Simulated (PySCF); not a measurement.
```xyz
4
charge 0, multiplicity 1
Zn    0.3743    0.5618    0.4735
O    -0.2441   -0.0257    2.0297
H     0.9534    1.1404   -0.7997
H    -0.8156   -0.7941    2.0223
```

Describe the molecule in this file.

The molecule is H2OZn. All atoms lie on one plane. Coordination: 1 Zn linear; 1 O bent.

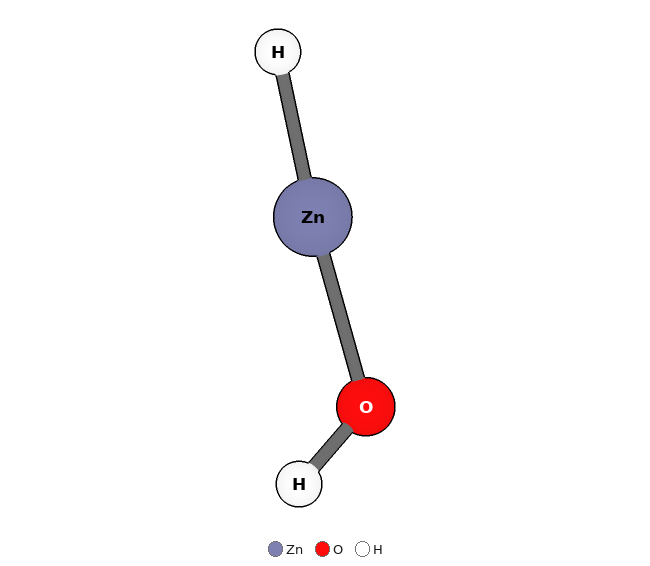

(Drawn from a calculation with PySCF.)

Cost: a run of the PBE0-D4/def2-TZVP vibrational analysis behind this (4 atoms in its input) needed 27 s of wall time on 4 threads of Arm Neoverse V2. The host was shared with other jobs.
